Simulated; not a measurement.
## Run report: AlN₂H₆BrO, nudged elastic band

The run: nudged elastic band of AlN₂H₆BrO. Method and program: RHF/def2-SVP.

It belongs to a series of runs on one base structure; here: band between the two ends. Figures and captions count atoms from 1; the log counts them from 0 in places.

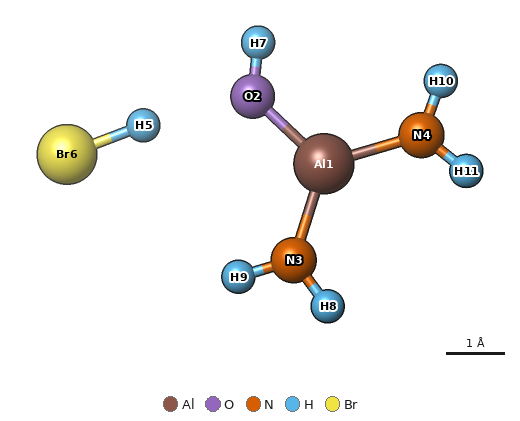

The starting structure (ball-and-stick view, seen on its broad side; atoms are numbered from 1 in the order of the input). Sticks mark near contacts. Bond lengths as drawn: Al–N 1.76 to 1.77 Å, Al–O 1.71 Å, Br–H 1.42 Å, H–N 1.00 Å and H–O 0.94 Å.

**Input**
```yaml
crystal:
  periodic: [false, false, false]
  atoms:
    - { symbol: Al, position_ang: [-0.438059, -0.241819, 0.157262] }
    - { symbol: O, position_ang: [0.383803, 1.188819, 0.61553] }
    - { symbol: "N", position_ang: [0.233065, -1.116163, -1.215093] }
    - { symbol: "N", position_ang: [-1.87141, -0.768071, 1.045462] }
    - { symbol: H, position_ang: [2.045884, 1.771117, -0.271564] }
    - { symbol: Br, position_ang: [3.245401, 2.059209, -0.982294] }
    - { symbol: H, position_ang: [0.157459, 1.786992, 1.307002] }
    - { symbol: H, position_ang: [-0.121419, -1.966195, -1.607261] }
    - { symbol: H, position_ang: [1.047758, -0.823456, -1.720106] }
    - { symbol: H, position_ang: [-2.27694, -0.300081, 1.832418] }
    - { symbol: H, position_ang: [-2.405445, -1.590253, 0.838545] }
basis:
  gaussian: { orbitals: def2-SVP }
hamiltonian:
  xc: hf
neb:
  order_check: false
  images: 7
  f_tol: 0.05
  max_iterations: 60
  final_atoms:
    - { symbol: Al, position_ang: [0.33560064, -0.25913241, 0.05016353] }
    - { symbol: O, position_ang: [0.02600794, 1.71596321, -0.19186451] }
    - { symbol: "N", position_ang: [0.2871603, -1.05698217, -1.53756703] }
    - { symbol: "N", position_ang: [-1.02945616, -0.44934983, 1.21349798] }
    - { symbol: H, position_ang: [0.74802629, 2.31503161, -0.04233754] }
    - { symbol: Br, position_ang: [2.46295625, -0.00881017, 0.97351371] }
    - { symbol: H, position_ang: [-0.69141398, 1.93540254, 0.39484592] }
    - { symbol: H, position_ang: [-0.51475225, -1.5107373, -1.93086104] }
    - { symbol: H, position_ang: [1.07612209, -1.18233095, -2.14159171] }
    - { symbol: H, position_ang: [-0.87741192, -0.47123262, 2.20521259] }
    - { symbol: H, position_ang: [-1.8227422, -1.02772293, 1.0068891] }
  initial_path:
    images:
      - { positions_ang: [[-0.438059, -0.241819, 0.157262], [0.383803, 1.188819, 0.61553], [0.233065, -1.116163, -1.215093], [-1.87141, -0.768071, 1.045462], [2.045884, 1.771117, -0.271564], [3.245401, 2.059209, -0.982294], [0.157459, 1.786992, 1.307002], [-0.121419, -1.966195, -1.607261], [1.047758, -0.823456, -1.720106], [-2.27694, -0.300081, 1.832418], [-2.405445, -1.590253, 0.838545]] }
      - { positions_ang: [[-0.35635945, -0.26556721, 0.10239836], [0.30465611, 1.34865286, 0.3973769], [0.22501038, -1.08643628, -1.32920074], [-1.69703362, -0.7485703, 1.11120552], [1.83392647, 1.71575689, -0.1424239], [3.04474385, 1.59180478, -0.48772743], [0.03432654, 1.96596122, 1.05126852], [-0.10983918, -1.94482381, -1.723188], [0.97634258, -0.73973328, -1.8757315], [-2.04941847, -0.2480172, 1.89897155], [-2.20625822, -1.58892868, 0.99695172]] }
      - { positions_ang: [[-0.2746599, -0.28931541, 0.04753473], [0.22550922, 1.50848673, 0.17922381], [0.21695577, -1.05670956, -1.44330849], [-1.52265725, -0.72906961, 1.17694905], [1.62196895, 1.66039678, -0.0132838], [2.8440867, 1.12440057, 0.00683914], [-0.08880593, 2.14493044, 0.79553503], [-0.09825935, -1.92345263, -1.83911501], [0.90492716, -0.65601056, -2.03135701], [-1.82189693, -0.1959534, 1.9655251], [-2.00707143, -1.58760435, 1.15535844]] }
      - { positions_ang: [[-0.19296035, -0.31306362, -0.00732891], [0.14636233, 1.66832059, -0.03892929], [0.20890115, -1.02698285, -1.55741623], [-1.34828087, -0.70956891, 1.24269257], [1.41001142, 1.60503667, 0.11585631], [2.64342955, 0.65699635, 0.50140571], [-0.21193839, 2.32389966, 0.53980155], [-0.08667953, -1.90208144, -1.95504201], [0.83351174, -0.57228783, -2.18698251], [-1.5943754, -0.1438896, 2.03207866], [-1.80788465, -1.58628003, 1.31376516]] }
      - { positions_ang: [[-0.11126081, -0.33681182, -0.06219255], [0.06721544, 1.82815446, -0.25708238], [0.20084653, -0.99725613, -1.67152398], [-1.17390449, -0.69006821, 1.3084361], [1.1980539, 1.54967657, 0.24499641], [2.4427724, 0.18959213, 0.99597228], [-0.33507086, 2.50286889, 0.28406807], [-0.07509971, -1.88071026, -2.07096901], [0.76209632, -0.48856511, -2.34260802], [-1.36685386, -0.0918258, 2.09863221], [-1.60869786, -1.5849557, 1.47217188]] }
      - { positions_ang: [[0.00045456, -0.31739197, -0.03410353], [0.05691357, 1.80010664, -0.24077791], [0.22242497, -1.01218764, -1.63803474], [-1.13779241, -0.62988862, 1.28470157], [1.085547, 1.74101533, 0.17316292], [2.44781836, 0.13999156, 0.99035764], [-0.42415664, 2.3610023, 0.31176253], [-0.18501284, -1.78821702, -2.03594202], [0.84060276, -0.66200657, -2.29235394], [-1.24449338, -0.1866775, 2.1252773], [-1.66220895, -1.44564751, 1.35585118]] }
      - { positions_ang: [[0.11216992, -0.29797212, -0.00601451], [0.04661169, 1.77205883, -0.22447345], [0.24400342, -1.02711915, -1.6045455], [-1.10168032, -0.56970902, 1.26096704], [0.97304009, 1.93235409, 0.10132943], [2.45286433, 0.09039098, 0.984743], [-0.51324242, 2.21913571, 0.339457], [-0.29492598, -1.69572378, -2.00091503], [0.9191092, -0.83544803, -2.24209986], [-1.12213289, -0.28152921, 2.1519224], [-1.71572003, -1.30633931, 1.23953049]] }
      - { positions_ang: [[0.22388528, -0.27855226, 0.02207451], [0.03630981, 1.74401102, -0.20816898], [0.26558186, -1.04205066, -1.57105627], [-1.06556824, -0.50952943, 1.23723251], [0.86053319, 2.12369285, 0.02949594], [2.45791029, 0.04079041, 0.97912835], [-0.6023282, 2.07726913, 0.36715146], [-0.40483911, -1.60323054, -1.96588804], [0.99761564, -1.00888949, -2.19184579], [-0.99977241, -0.37638091, 2.1785675], [-1.76923112, -1.16703112, 1.12320979]] }
      - { positions_ang: [[0.33560064, -0.25913241, 0.05016353], [0.02600794, 1.71596321, -0.19186451], [0.2871603, -1.05698217, -1.53756703], [-1.02945616, -0.44934983, 1.21349798], [0.74802629, 2.31503161, -0.04233754], [2.46295625, -0.00881017, 0.97351371], [-0.69141398, 1.93540254, 0.39484592], [-0.51475225, -1.5107373, -1.93086104], [1.07612209, -1.18233095, -2.14159171], [-0.87741192, -0.47123262, 2.20521259], [-1.8227422, -1.02772293, 1.0068891]] }
```

Hardware: 2 threads of Arm Neoverse V1, 24 GiB of memory available, shared host.

Launch command:
```bash
dft run input.yaml --threads 2 --pin off --max-ram 3072MiB --backend cpu --events-out ev --progress --plain --runs-dir out
```

**Output**
```
Engine: dft, aarch64-unknown-linux-gnu
Functional definition: HF
  exchange = exact_x
  correlation = 0
1279 factors; integrals over basis functions are off by at most 2.9e-4 eV
mean field evaluation 1: about -81661.3156 eV, gradient 5.2e1 eV
mean field evaluation 2: about -81661.3721 eV, gradient 5.2e1 eV
mean field evaluation 4: about -81666.7399 eV, gradient 3.0e0 eV
mean field evaluation 8: about -81666.7837 eV, gradient 2.8e-1 eV
mean field -81666.78401511 eV, -3001.1989568209 hartree, gradient 3.8e-5 eV, S^2 0.000000; 0 other end points of the search recorded, 0 dependent functions left out
the calculation of the forces begins
reference -81666.78401511 eV, -3001.1989568209 hartree; 38, 38 occupied and 84, 84 virtual orbitals, 1279 factors
1279 factors; integrals over basis functions are off by at most 1.0e-3 eV
mean field evaluation 16: about -81666.5192 eV, gradient 2.5e1 eV
mean field -81667.79510233 eV, -3001.2361135909 hartree, gradient 2.6e-5 eV, S^2 0.000000; 0 other end points of the search recorded, 0 dependent functions left out
[... from here on the field's lines of each further geometry are left out, up to the last ...]
NEB iter   1: max|band force component| = 6.855e0 eV/Å  barrier→ = 1.1886 eV  barrier← = 2.1997 eV  Δτ_max = 0.2000 Å  (311 SCF iters)
NEB iter   2: max|band force component| = 2.505e0 eV/Å  barrier→ = 0.5509 eV  barrier← = 1.5620 eV  Δτ_max = 0.1985 Å  (216 SCF iters)
NEB iter   3: max|band force component| = 2.646e0 eV/Å  barrier→ = 0.4830 eV  barrier← = 1.4941 eV  Δτ_max = 0.0996 Å  (221 SCF iters)
NEB iter   4: max|band force component| = 1.277e0 eV/Å  barrier→ = 0.4327 eV  barrier← = 1.4438 eV  Δτ_max = 0.1981 Å  (228 SCF iters)
NEB iter   5: max|band force component| = 1.085e0 eV/Å  barrier→ = 0.4324 eV  barrier← = 1.4435 eV  Δτ_max = 0.1991 Å  (228 SCF iters)
NEB iter   6: max|band force component| = 7.497e-1 eV/Å  barrier→ = 0.4299 eV  barrier← = 1.4410 eV  Δτ_max = 0.2000 Å  (226 SCF iters)
NEB iter   7: max|band force component| = 5.338e-1 eV/Å  barrier→ = 0.4309 eV  barrier← = 1.4420 eV  Δτ_max = 0.1937 Å  (224 SCF iters)
NEB iter   8: max|band force component| = 3.974e-1 eV/Å  barrier→ = 0.4287 eV  barrier← = 1.4398 eV  CI = image 3  Δτ_max = 0.1996 Å  (222 SCF iters)
NEB iter   9: max|band force component| = 8.161e-1 eV/Å  barrier→ = 0.4407 eV  barrier← = 1.4518 eV  CI = image 4  Δτ_max = 0.0990 Å  (224 SCF iters)
NEB iter  10: max|band force component| = 7.029e-1 eV/Å  barrier→ = 0.4280 eV  barrier← = 1.4391 eV  CI = image 3  Δτ_max = 0.1934 Å  (224 SCF iters)
NEB iter  11: max|band force component| = 4.767e-1 eV/Å  barrier→ = 0.4277 eV  barrier← = 1.4388 eV  CI = image 3  Δτ_max = 0.0744 Å  (224 SCF iters)
NEB iter  12: max|band force component| = 3.581e-1 eV/Å  barrier→ = 0.4256 eV  barrier← = 1.4367 eV  CI = image 3  Δτ_max = 0.1427 Å  (221 SCF iters)
NEB iter  13: max|band force component| = 2.821e-1 eV/Å  barrier→ = 0.4251 eV  barrier← = 1.4362 eV  CI = image 3  Δτ_max = 0.0985 Å  (204 SCF iters)
NEB iter  14: max|band force component| = 2.370e-1 eV/Å  barrier→ = 0.4246 eV  barrier← = 1.4356 eV  CI = image 3  Δτ_max = 0.1411 Å  (221 SCF iters)
NEB iter  15: max|band force component| = 3.780e-1 eV/Å  barrier→ = 0.4241 eV  barrier← = 1.4352 eV  CI = image 3  Δτ_max = 0.0719 Å  (196 SCF iters)
NEB iter  16: max|band force component| = 7.116e-2 eV/Å  barrier→ = 0.4239 eV  barrier← = 1.4350 eV  CI = image 3  Δτ_max = 0.0282 Å  (198 SCF iters)
the calculation of the forces begins
reference -81667.77929018 eV, -3001.2355325053 hartree; 38, 38 occupied and 84, 84 virtual orbitals, 1280 factors
1281 factors; integrals over basis functions are off by at most 1.2e-3 eV
mean field -81666.36032686 eV, -3001.1833865648 hartree, gradient 1.5e-5 eV, S^2 0.000000; 1 other end points of the search recorded, 0 dependent functions left out
the calculation of the forces begins
reference -81666.36032686 eV, -3001.1833865648 hartree; 38, 38 occupied and 84, 84 virtual orbitals, 1281 factors
NEB iter  17: max|band force component| = 4.169e-2 eV/Å  barrier→ = 0.4237 eV  barrier← = 1.4348 eV  CI = image 3  Δτ_max = 0.0000 Å  (454 SCF iters)
```

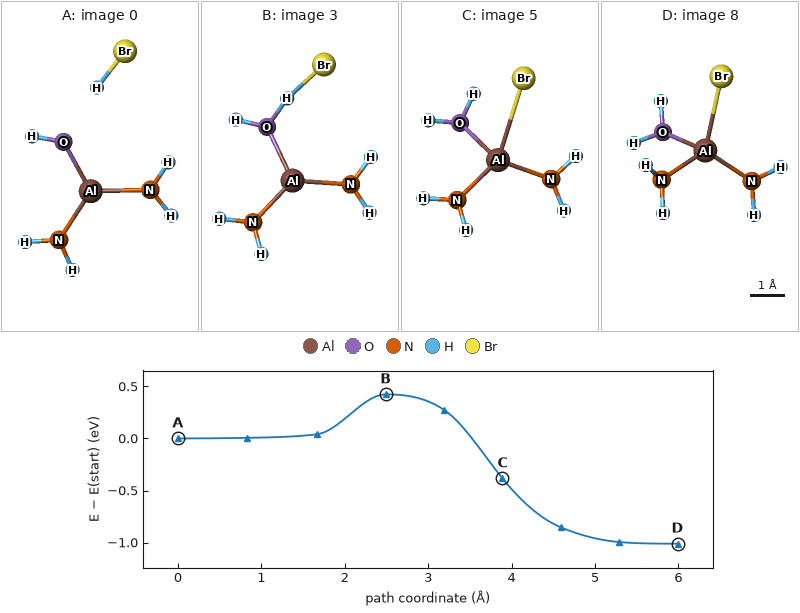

Images of the last band (counted from 0; ball-and-stick, seen at a tilt) above the energy along the path; the line is a cubic interpolation that uses the forces. The highest image is number 3, 0.424 eV above the start and 1.435 eV above the end (the climbing image); the end lies 1.011 eV below the start. The path is 5.99 Å long. The band converged in 17 iterations.

```
Total energy: -81666.36032686 eV, -3001.1833865648 hartree
Atom 0 at    -0.361632    -0.196195    -0.039739 Å, force     0.006003     0.005731     0.005166 eV/Å
Atom 1 at     0.238436     1.473448     0.202190 Å, force    -0.013789    -0.004524    -0.000263 eV/Å
Atom 2 at     0.205942    -1.009630    -1.473523 Å, force    -0.003530     0.005120    -0.001127 eV/Å
Atom 3 at    -1.545471    -0.692204     1.156565 Å, force    -0.002712    -0.003322    -0.000555 eV/Å
Atom 4 at     1.357431     1.519342     0.062494 Å, force     0.009966     0.000487     0.004648 eV/Å
Atom 5 at     3.079346     1.161189    -0.092550 Å, force    -0.000284    -0.001887     0.000797 eV/Å
Atom 6 at    -0.041274     2.102197     0.854310 Å, force     0.000283     0.004154    -0.004083 eV/Å
Atom 7 at    -0.154212    -1.856580    -1.866861 Å, force     0.002973    -0.002948     0.000364 eV/Å
Atom 8 at     1.068962    -0.754170    -1.918577 Å, force    -0.001782    -0.002926    -0.004596 eV/Å
Atom 9 at    -1.893456    -0.140738     1.916861 Å, force     0.002947     0.001030     0.000233 eV/Å
Atom 10 at    -1.953975    -1.606560     1.198729 Å, force    -0.000074    -0.000916    -0.000584 eV/Å
Dipole moment:    -1.652653    -0.281025     0.329993 e Å
this run last wrote the band of iteration 17 to [file]
```

**The last band as extended XYZ (Å, eV, eV/Å)**
```
11
Properties=species:S:1:pos:R:3:forces:R:3 image=0 energy=-81666.78401
Al   -0.4381   -0.2418    0.1573    0.0091   0.0039  -0.0010
O     0.3838    1.1888    0.6155   -0.0094  -0.0010   0.0016
N     0.2331   -1.1162   -1.2151   -0.0077  -0.0079  -0.0024
N    -1.8714   -0.7681    1.0455   -0.0034  -0.0075  -0.0045
H     2.0459    1.7711   -0.2716    0.0045  -0.0048   0.0023
Br    3.2454    2.0592   -0.9823   -0.0042   0.0033  -0.0014
H     0.1575    1.7870    1.3070    0.0018   0.0017   0.0026
H    -0.1214   -1.9662   -1.6073    0.0015   0.0012   0.0012
H     1.0478   -0.8235   -1.7201    0.0025   0.0003  -0.0005
H    -2.2769   -0.3001    1.8324   -0.0006   0.0029   0.0021
H    -2.4054   -1.5903    0.8385    0.0060   0.0079   0.0001
11
Properties=species:S:1:pos:R:3:forces:R:3 image=1 energy=-81666.77769
Al   -0.4802   -0.1945    0.0793    0.0025  -0.0003   0.0012
O     0.2430    1.3211    0.4135    0.0014  -0.0020   0.0046
N     0.1526   -1.0736   -1.3083   -0.0014  -0.0022   0.0021
N    -1.7761   -0.8032    1.1134   -0.0039  -0.0019  -0.0018
H     2.0908    1.6976   -0.1488    0.0024   0.0006  -0.0021
Br    3.4408    1.8180   -0.5841    0.0028   0.0082  -0.0058
H    -0.0437    1.9758    1.0270    0.0029  -0.0015   0.0024
H    -0.1377   -1.9801   -1.6180    0.0004  -0.0008   0.0020
H     0.8994   -0.7408   -1.8878    0.0004  -0.0008   0.0010
H    -2.1393   -0.3431    1.9254   -0.0021  -0.0005  -0.0004
H    -2.2495   -1.6770    0.9882   -0.0055   0.0013  -0.0032
11
Properties=species:S:1:pos:R:3:forces:R:3 image=2 energy=-81666.74438
Al   -0.4869   -0.1365   -0.0135   -0.0176  -0.0034   0.0029
O     0.1091    1.4536    0.2233   -0.0227  -0.0007   0.0100
N     0.1495   -1.0136   -1.4005   -0.0075   0.0066   0.0097
N    -1.6497   -0.7797    1.1475   -0.0209  -0.0068  -0.0004
H     1.9552    1.5811   -0.0296    0.0879   0.0063  -0.0140
Br    3.3610    1.3804   -0.1843    0.0588   0.0317  -0.0117
H    -0.1820    2.0952    0.8486   -0.0209   0.0047  -0.0048
H    -0.1358   -1.9185   -1.7189    0.0020  -0.0125   0.0255
H     0.9171   -0.6865   -1.9562   -0.0276   0.0080  -0.0062
H    -2.0152   -0.2665    1.9264   -0.0204  -0.0212   0.0006
H    -2.0220   -1.7090    1.1570   -0.0112  -0.0128  -0.0115
11
Properties=species:S:1:pos:R:3:forces:R:3 image=3 energy=-81666.36033
Al   -0.3616   -0.1962   -0.0397    0.0060   0.0057   0.0052
O     0.2384    1.4734    0.2022   -0.0138  -0.0045  -0.0003
N     0.2059   -1.0096   -1.4735   -0.0035   0.0051  -0.0011
N    -1.5455   -0.6922    1.1566   -0.0027  -0.0033  -0.0006
H     1.3574    1.5193    0.0625    0.0100   0.0005   0.0046
Br    3.0793    1.1612   -0.0925   -0.0003  -0.0019   0.0008
H    -0.0413    2.1022    0.8543    0.0003   0.0042  -0.0041
H    -0.1542   -1.8566   -1.8669    0.0030  -0.0029   0.0004
H     1.0690   -0.7542   -1.9186   -0.0018  -0.0029  -0.0046
H    -1.8935   -0.1407    1.9169    0.0029   0.0010   0.0002
H    -1.9540   -1.6066    1.1987   -0.0001  -0.0009  -0.0006
11
Properties=species:S:1:pos:R:3:forces:R:3 image=4 energy=-81666.50981
Al   -0.1458   -0.2033   -0.0121    0.1916   0.0137   0.0286
O     0.1435    1.6218    0.1405   -0.0999   0.1032  -0.0364
N     0.2279   -1.0194   -1.5093   -0.0081  -0.0162  -0.0280
N    -1.3849   -0.6561    1.1642    0.1179   0.0253   0.0112
H     1.1485    1.6951    0.0635   -0.1206   0.1268  -0.0076
Br    2.8923    0.7468    0.0557   -0.1594  -0.3102   0.1341
H    -0.1604    2.1650    0.8566   -0.1076   0.0397   0.0177
H    -0.2319   -1.8258   -1.8836   -0.0470   0.0458  -0.0448
H     1.1086   -0.8636   -1.9623    0.0169  -0.0725  -0.0296
H    -1.7883   -0.0949    1.8901    0.0946   0.0235  -0.0284
H    -1.8094   -1.5655    1.1966    0.1216   0.0209  -0.0169
11
Properties=species:S:1:pos:R:3:forces:R:3 image=5 energy=-81667.16830
Al    0.1116   -0.2173    0.0325    0.3939  -0.0486   0.0474
O     0.0698    1.7241    0.0806   -0.1375   0.1529  -0.1058
N     0.2348   -1.0460   -1.5204    0.0065   0.0071   0.0051
N    -1.2198   -0.6192    1.1677    0.2499   0.0454   0.0005
H     1.0187    1.9010    0.0289   -0.1801   0.3160  -0.0074
Br    2.6333    0.3925    0.2454   -0.4167  -0.5288   0.3118
H    -0.2789    2.1951    0.8264   -0.1778   0.0271  -0.0006
H    -0.3373   -1.7775   -1.8918   -0.1264   0.1144  -0.0528
H     1.1028   -0.9874   -2.0166   -0.0115  -0.1636  -0.0971
H    -1.6628   -0.0480    1.8635    0.1870   0.0289  -0.0487
H    -1.6719   -1.5171    1.1838    0.2125   0.0491  -0.0524
11
Properties=species:S:1:pos:R:3:forces:R:3 image=6 energy=-81667.63765
Al    0.2402   -0.2436    0.0357    0.0702  -0.0193  -0.0033
O     0.0461    1.7486   -0.0030   -0.0129   0.0132  -0.0561
N     0.2488   -1.0454   -1.5457   -0.0002   0.0118   0.0036
N    -1.1076   -0.5919    1.1611    0.0561   0.0191   0.0074
H     0.9275    2.1124    0.0188   -0.0527   0.1139  -0.0012
Br    2.5324    0.1242    0.5852   -0.0560  -0.1351   0.1736
H    -0.4665    2.1683    0.6770   -0.0966  -0.0186  -0.0672
H    -0.4838   -1.5946   -1.9492   -0.0655   0.0953  -0.0429
H     1.0917   -1.1476   -2.0765   -0.0119  -0.0803  -0.0403
H    -1.4680   -0.0433    1.9174    0.1041  -0.0078   0.0314
H    -1.5607   -1.4870    1.1790    0.0655   0.0077  -0.0051
11
Properties=species:S:1:pos:R:3:forces:R:3 image=7 energy=-81667.77929
Al    0.3073   -0.2630    0.0463    0.0091  -0.0025  -0.0014
O     0.0581    1.7222   -0.0928    0.0013  -0.0031  -0.0101
N     0.2635   -1.0416   -1.5497    0.0013  -0.0007  -0.0061
N    -1.0685   -0.5311    1.1683    0.0056   0.0084   0.0025
H     0.8319    2.2518    0.0639   -0.0118   0.0176   0.0051
Br    2.5031   -0.0157    0.8349   -0.0026  -0.0188   0.0334
H    -0.6727    2.0657    0.4074   -0.0267  -0.0148  -0.0340
H    -0.5546   -1.3824   -2.0156   -0.0108   0.0300  -0.0066
H     1.0793   -1.2661   -2.0852   -0.0009  -0.0144   0.0008
H    -1.1483   -0.1581    2.0953    0.0407  -0.0167   0.0229
H    -1.5992   -1.3817    1.1270   -0.0051   0.0151  -0.0065
11
Properties=species:S:1:pos:R:3:forces:R:3 image=8 energy=-81667.79510
Al    0.3356   -0.2591    0.0502   -0.0038   0.0014  -0.0025
O     0.0260    1.7160   -0.1919   -0.0157   0.0123   0.0063
N     0.2872   -1.0570   -1.5376   -0.0113  -0.0082  -0.0071
N    -1.0295   -0.4494    1.2135    0.0020   0.0051   0.0004
H     0.7480    2.3150   -0.0423   -0.0044  -0.0128  -0.0028
Br    2.4630   -0.0088    0.9735    0.0121   0.0021   0.0072
H    -0.6914    1.9354    0.3948    0.0139  -0.0006  -0.0080
H    -0.5148   -1.5107   -1.9309    0.0154   0.0128  -0.0017
H     1.0761   -1.1823   -2.1416   -0.0087  -0.0032   0.0120
H    -0.8774   -0.4712    2.2052    0.0064  -0.0034  -0.0018
H    -1.8227   -1.0277    1.0069   -0.0060  -0.0055  -0.0019
```

**Results in brief**

- outcome: converged
- highest image above the start: 0.424 eV
- highest image above the end: 1.435 eV
- wall time: 4.1 min (CPU time 7.9 min)
- peak memory: 0.32 GiB

**Notes**

Whether the highest image is a saddle point, and of what order, was not checked.
